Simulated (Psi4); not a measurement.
# BSiH4O2F (SMILES OB(F)O[SiH3]) at M06-2X/6-31G(d) (spherical functions)

What is the energy change on altering one bond length of BSiH4O2F at M06-2X/6-31G* (spherical functions)? 

The calculation is run with Psi4 1.11.

## Step 1: Starting point

BSiH4O2F has 9 atoms, charge 0, and is taken as a singlet. As SMILES, `OB(F)O[SiH3]`. The coordinates come from a PBE0-D4/def2-TZVP relaxation. This is one conformer, not always the lowest.

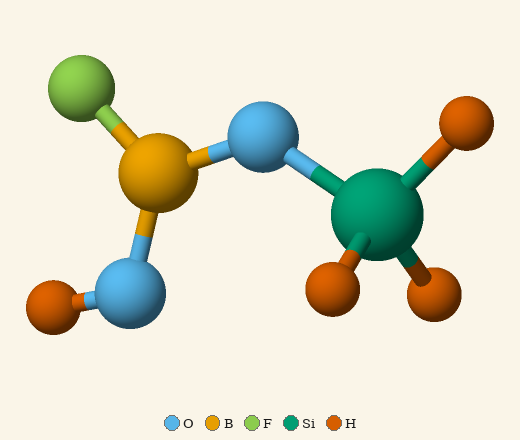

Viewed from a chosen angle; oxygen blue, boron amber, fluorine green, silicon teal, hydrogen orange.

## Step 2: Energy and gradient at M06-2X/6-31G(d) (spherical functions)

job.py reads:

```python
import psi4

psi4.set_memory('2200 MB')
psi4.set_num_threads(1)
psi4.core.set_output_file('bfh4o2si.out', False)

m = psi4.geometry("""
0 1
O     -1.614100     0.556700     0.394000
B     -0.395400     1.157100     0.352700
F     -0.277300     2.450800     0.657900
O      0.708900     0.466900     0.006200
Si     0.934200    -1.114900    -0.425000
H     -2.322500     1.149900     0.654100
H      2.381900    -1.273900    -0.690900
H      0.154500    -1.427600    -1.647800
H      0.518200    -2.011000     0.681800
symmetry c1
no_reorient
no_com
""")

psi4.set_options({
    'puream': True,
    'e_convergence': 1e-09,
    'd_convergence': 1e-08,
    'scf_type': 'pk',
    'dft_radial_points': 99,
    'dft_spherical_points': 590,
})

result, w = psi4.gradient('m06-2x/6-31G*', molecule=m, return_wfn=True)
psi4.oeprop(w, 'LOWDIN_CHARGES', 'DIPOLE', 'QUADRUPOLE', title='M06-2X')
print('gradient / Eh bohr^-1')
print(result.np.round(6))
print(f'energy = {w.energy():.10f} Eh')
for k, v in sorted(psi4.core.scalar_variables().items()):
    print(f'{k:45s} {v:18.10f}')
```

The run is started by

```console
python job.py
```

bfh4o2si.out:

```text
[...]
  Running in c1 symmetry.
[...]
  Nuclear repulsion =  222.106225101530896
[...]
  Multiplicity = 1
[...]
  Nalpha       = 24
  Nbeta        = 24
[...]
    Number of basis functions: 82
[...]
   @RKS iter   1:  -566.91873984468452   -6.65326e-01   8.13270e-03 DIIS/ADIIS
[...]
   @RKS iter  11:  -567.08551420181186   -6.13909e-12   7.63066e-09 DIIS
[...]
  @RKS Final Energy:  -567.08551420181186
   => Energetics <=
    Nuclear Repulsion Energy =            222.1062251015308959
    One-Electron Energy =               -1225.6720713613503904
    Two-Electron Energy =                 462.3900838814260510
    DFT Exchange-Correlation Energy =     -25.9097518234182793
    Empirical Dispersion Energy =           0.0000000000000000
    VV10 Nonlocal Energy =                  0.0000000000000000
    Total Energy =                       -567.0855142018118613
[...]
  -Total Gradient:
     Atom            X                  Y                   Z
    ------   -----------------  -----------------  -----------------
       1       -0.002876094874     0.006229951196     0.002002834141
       2        0.001005917589    -0.001530521300    -0.000521851451
       3        0.000579192389    -0.001590990687    -0.000496395984
       4       -0.002879775264    -0.005228748506    -0.000865322614
       5        0.000462805352     0.006098162230     0.001449973266
       6        0.003575343350    -0.004260307241    -0.001626222812
       7        0.001657091288     0.000511720104    -0.000132664509
       8       -0.000974295704     0.000239743522    -0.001090182463
       9       -0.000606528453    -0.000370415948     0.001313316794
[...]
 Multipole Moments:
 ------------------------------------------------------------------------------------
     Multipole            Electronic (a.u.)      Nuclear  (a.u.)        Total (a.u.)
 ------------------------------------------------------------------------------------
 L = 1.  Multiply by 2.5417464519 to convert [e a0] to [Debye]
 Dipole X            :         -4.4710860            3.9619998           -0.5090862
 Dipole Y            :        -32.0396771           31.8613494           -0.1783277
 Dipole Z            :         -7.3973006            7.4330487            0.0357482
 Magnitude           :                                                    0.5405992
 L = 2.  Multiply by 1.3450342976 to convert [e a0^2] to [Debye ang]
 Quadrupole XX       :       -202.2506611          178.2486221          -24.0020391
 Quadrupole XY       :        119.5253631         -123.1798975           -3.6545344
[...]
```

Standard output:

```text
gradient / Eh bohr^-1
[[-0.002876  0.00623   0.002003]
 [ 0.001006 -0.001531 -0.000522]
 [ 0.000579 -0.001591 -0.000496]
 [-0.00288  -0.005229 -0.000865]
 [ 0.000463  0.006098  0.00145 ]
 [ 0.003575 -0.00426  -0.001626]
 [ 0.001657  0.000512 -0.000133]
 [-0.000974  0.00024  -0.00109 ]
 [-0.000607 -0.00037   0.001313]]
energy = -567.0855142018 Eh
CURRENT ENERGY                                   -567.0855142018
CURRENT REFERENCE ENERGY                         -567.0855142018
DD SOLVATION ENERGY                                 0.0000000000
DFT FUNCTIONAL TOTAL ENERGY                      -567.0855142018
DFT TOTAL ENERGY                                 -567.0855142018
DFT VV10 ENERGY                                     0.0000000000
DFT XC ENERGY                                     -25.9097518234
GRID ELECTRONS ALPHA                               23.9999994164
GRID ELECTRONS BETA                                23.9999994164
GRID ELECTRONS TOTAL                               47.9999988328
NUCLEAR REPULSION ENERGY                          222.1062251015
ONE-ELECTRON ENERGY                             -1225.6720713614
PCM POLARIZATION ENERGY                             0.0000000000
PE ENERGY                                           0.0000000000
SCF ITERATION ENERGY                             -567.0855142018
SCF ITERATIONS                                     11.0000000000
SCF TOTAL ENERGY                                 -567.0855142018
TWO-ELECTRON ENERGY                               462.3900838814
XC GRID RADIAL POINTS                              99.0000000000
XC GRID SPHERICAL POINTS                          590.0000000000
XC GRID TOTAL POINTS                           499340.0000000000
```

Wall time 34 s (1 thread of Intel Xeon Platinum 8488C (Sapphire Rapids), shared host); peak memory 1.5 GiB.

## Step 3: The distorted shape at the same level

calc.dat reads:

```
memory 2200 mb

molecule {
  O     -1.224272     0.713041     1.005366
  B     -0.005572     1.313441     0.964066
  F      0.112528     2.607141     1.269266
  O      1.098728     0.623241     0.617566
  Si     1.324028    -0.958559     0.186366
  H     -1.932672     1.306241     1.265466
  H      2.771728    -1.117559    -0.079534
  H      0.154500    -1.427600    -1.647800
  H      0.908028    -1.854659     1.293166
  units angstrom
  symmetry c1
  no_reorient
  no_com
}

set globals {
  puream               true
  e_convergence        1e-09
  d_convergence        1e-08
  scf_type             pk
  dft_radial_points    99
  dft_spherical_points 590
}

result, w = gradient("m06-2x/6-31G*", return_wfn=True)
oeprop(w, "LOWDIN_CHARGES", "DIPOLE", "MULLIKEN_CHARGES", title="M06-2X")
```

The run is started by

```console
psi4 -i calc.dat -o calc.out -n 1
```

calc.out (excerpt; [...] marks lines left out):

```text
[...]
  Running in c1 symmetry.
[...]
  Nuclear repulsion =  219.717760149146329
[...]
  Multiplicity = 1
[...]
  Nalpha       = 24
  Nbeta        = 24
[...]
    Number of basis functions: 82
[...]
   @RKS iter   1:  -566.83410835423649   -7.37063e-01   8.18873e-03 DIIS/ADIIS
[...]
   @RKS iter  11:  -567.00824791534842   -2.01226e-11   8.97437e-09 DIIS
[...]
  @RKS Final Energy:  -567.00824791534842
   => Energetics <=
    Nuclear Repulsion Energy =            219.7177601491463292
    One-Electron Energy =               -1220.2902714502229173
    Two-Electron Energy =                 459.4143191601932585
    DFT Exchange-Correlation Energy =     -25.8500557744651154
    Empirical Dispersion Energy =           0.0000000000000000
    VV10 Nonlocal Energy =                  0.0000000000000000
    Total Energy =                       -567.0082479153484201
[...]
  -Total Gradient:
     Atom            X                  Y                   Z
    ------   -----------------  -----------------  -----------------
       1       -0.005817058064     0.005713148040     0.001642829334
       2        0.009136479685    -0.004852394653    -0.001451731281
       3       -0.000471466984    -0.000044625543    -0.000300123317
       4       -0.006347812122     0.003569147238     0.003822176563
       5        0.028979313808     0.013422845238     0.044594644769
       6        0.003709486129    -0.004323977840    -0.001488217708
       7        0.003755130624     0.000383957232     0.003352644230
       8       -0.035133488603    -0.013584010206    -0.054624073098
       9        0.002149671399    -0.000157364514     0.004416957204
[...]
 Multipole Moments:
 ------------------------------------------------------------------------------------
[...]
  Mulliken Charges: (a.u.)
   Center  Symbol    Alpha    Beta     Spin     Total
       1     O     4.31377  4.31377  0.00000 -0.62754
       2     B     2.14161  2.14161  0.00000  0.71678
       3     F     4.65134  4.65134  0.00000 -0.30269
       4     O     4.27387  4.27387  0.00000 -0.54775
       5    SI     6.71985  6.71985  0.00000  0.56030
       6     H     0.27705  0.27705  0.00000  0.44590
       7     H     0.53286  0.53286  0.00000 -0.06572
       8     H     0.55663  0.55663  0.00000 -0.11325
       9     H     0.53302  0.53302  0.00000 -0.06605
   Total alpha = 24.00000, Total beta = 24.00000, Total charge = -0.00000
[...]
```

It took 33 s on 1 thread of Intel Xeon Platinum 8488C (Sapphire Rapids), shared host; peak memory 1.5 GiB.

## Step 4: Results

Level: M06-2X/6-31G* (spherical functions).

| quantity | value |
| --- | --- |
| first shape: total energy | -567.08551 Eh |
| first shape: dipole moment | 1.37 D |
| first shape: HOMO energy | -10.41 eV |
| first shape: LUMO energy | 1.36 eV |
| first shape: HOMO–LUMO gap | 11.76 eV |
| first shape: largest force on an atom | 0.368 eV/Å |
| distorted shape: total energy | -567.00825 Eh |
| distorted shape: dipole moment | 1.39 D |
| distorted shape: HOMO energy | -8.68 eV |
| distorted shape: LUMO energy | 0.03 eV |
| distorted shape: HOMO–LUMO gap | 8.71 eV |
| distorted shape: largest force on an atom | 3.412 eV/Å |
| energy change with the Si5–H8 bond stretched from 1.484 to 2.225 Å | 2.103 eV |

**Reading.** With the Si5–H8 bond stretched from 1.484 to 2.225 Å the energy rises by 2.10 eV (203 kJ/mol). The first shape isn't relaxed at this level, so the change isn't measured from a minimum. The largest force (first shape) is 0.37 eV/Å: the shape isn't a stationary point for this species at this level. Mulliken charges (distorted shape) run from -0.63 on O1 to +0.72 on B2; they depend strongly on the basis.
